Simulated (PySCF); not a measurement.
Core-level calculation of C₂H₇NOSi

The run: core-level calculation of C₂H₇NOSi. Method and program: delta-SCF UKS SCAN, pcX-1 on the ionised atom, pcseg-1 elsewhere, spin-free X2C (PySCF 2.14.0).

Figures and captions count atoms from 1; the log counts them from 0 in places.

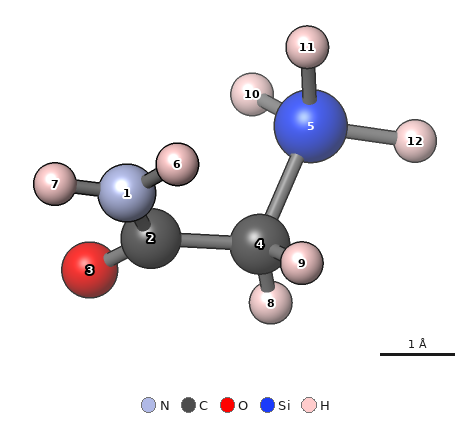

*The structure (ball-and-stick view, seen at a tilt; atoms are numbered from 1 in the order of the input).*

Bond lengths as drawn: C–C 1.51 Å, C–H 1.10 Å, C–N 1.36 Å, C–O 1.21 Å, C–Si 1.89 Å, H–N 1.01 Å and H–Si 1.49 to 1.50 Å.

**Results in brief**

```tsv
quantity	value
outcome	converged
hardware	1 CPU thread, shared host
wall time	31 s
peak memory	0.55 GiB
```

**Input file**
```
{"job": {"kind": "xps", "basis": "pcX-1"}, "charge": 0, "multiplicity": 1}
N     -1.821818     0.239268     0.505893
C     -0.993944    -0.732804     0.029823
O     -1.365413    -1.574373    -0.759409
C      0.431492    -0.657983     0.533785
Si     1.470157     0.623687    -0.397290
H     -1.509513     0.963035     1.135580
H     -2.772664     0.263071     0.162917
H      0.884708    -1.647648     0.379983
H      0.470426    -0.422918     1.610177
H      1.378781     0.392545    -1.867839
H      0.974083     2.001257    -0.088432
H      2.895924     0.525502     0.037980
```

The first line tells a small driver script what to run in PySCF; the rest is the geometry in Å.

Launch command:
```bash
OMP_NUM_THREADS=1 python <driver script> task.json out
```

**Log**
```
ground state, core basis on atom 0 (N), 119 functions
  cycle   1  E = -500.28006807  |g| = 8.04e-01
  cycle   2  E = -499.52474201  |g| = 1.99e+00
  cycle   3  E = -500.39416030  |g| = 3.28e-01
  cycle   4  E = -500.41647246  |g| = 1.07e-01
  cycle   5  E = -500.41883154  |g| = 2.33e-02
  cycle   6  E = -500.41893221  |g| = 1.07e-02
  cycle   7  E = -500.41896419  |g| = 1.16e-03
  cycle   8  E = -500.41896176  |g| = 3.81e-04
  E(ground) = -500.45981618 Eh
hole in N 1s of atom 0
  cycle   1  E = -484.81220673  |g| = 1.86e+00
  cycle   2  E = -483.94547795  |g| = 2.21e+00
[... 75 cycles left out ...]
  cycle   1  E = -496.23888246  |g| = 1.23e+00
  cycle   2  E = -495.86953499  |g| = 1.26e+00
  cycle   3  E = -496.37266339  |g| = 6.34e-01
  cycle   4  E = -496.53592497  |g| = 2.27e-01
  cycle   5  E = -496.55049368  |g| = 1.28e-01
  cycle   6  E = -496.55820236  |g| = 1.99e-02
  cycle   7  E = -496.55840605  |g| = 5.26e-03
  cycle   8  E = -496.55841744  |g| = 1.86e-03
  cycle   9  E = -496.55841890  |g| = 6.71e-04
  cycle  10  E = -496.55841976  |g| = 2.17e-04
  E(ion) = -496.57142436 Eh   <S^2> = 0.7520   hole on atom = 1.002   binding energy = 107.337 eV
  2p3/2 = 107.137 eV   2p1/2 = 107.757 eV
```

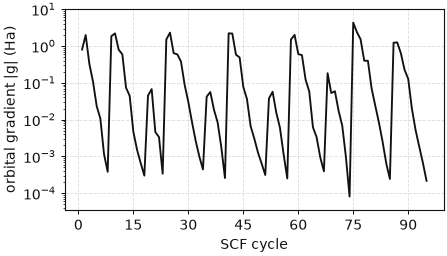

*Convergence of the self-consistent field: orbital gradient |g| against the SCF cycle.*

All cycles printed in the log are drawn one after another.

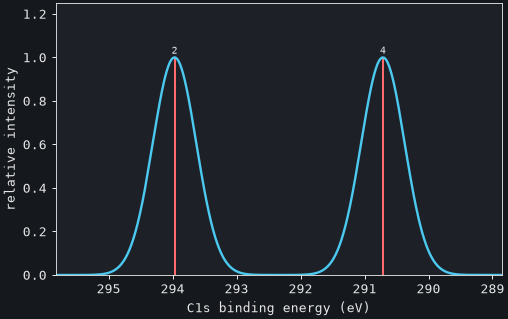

*C1s binding energies by ΔSCF of the atoms computed, labelled by atom number, with a Gaussian envelope of 0.8 eV full width.*

They run from 290.71 eV (atom 4) to 293.97 eV (atom 2).

Hardware used: one thread of Arm Neoverse V1. The machine was shared with other jobs.
